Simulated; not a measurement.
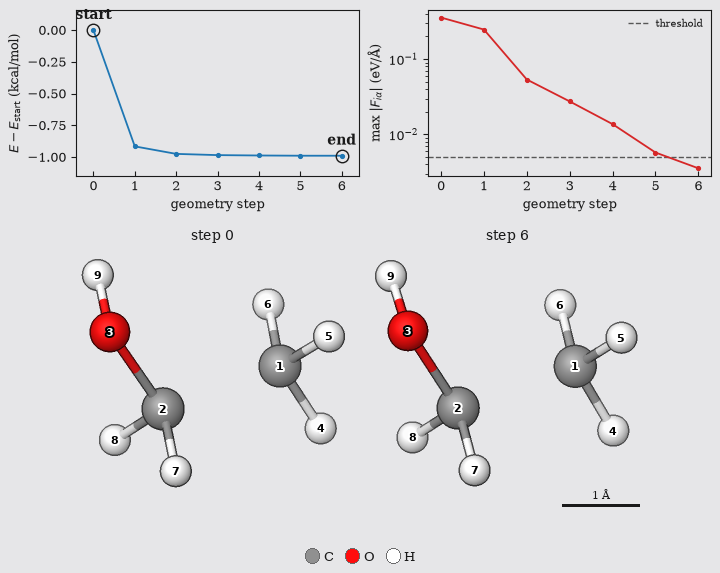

First and last geometry of a constrained relaxation of C$_{2}$H$_{6}$O, with the history of the run. The picture is a ball-and-stick view, seen at a tilt.

All numbers below come from RKS PBE0-D4/def2-TZVP. (held fixed: the distance between atoms 1 (C) and 2 (C), counting from 1; force threshold 0.005 eV/Å; at most 200 steps)

Did the run converge, and what did it change?

Answer. It converged. The atom that moves furthest after the best rigid fit is H8 (0.054 Å). Largest moves by element: H 0.054 Å, O 0.042 Å, C 0.012 Å. Some distances before and after: C2–O3 1.413 → 1.395 Å, C2–H8 1.099 → 1.095 Å. Among the angles between lasting bonds that change: H7–C2–H8 107.0° → 109.6°, H4–C1–H6 107.5° → 110.1°, H4–C1–H5 108.5° → 110.8°. Over 6 geometry steps the energy falls by 0.99 kcal/mol. Largest force component: 0.36 eV/Å at the start, 0.0036 eV/Å at the end.

The run behind this (9 atoms in its input) took 14 s of wall time on 2 threads (processor not recorded). The program was a development build.
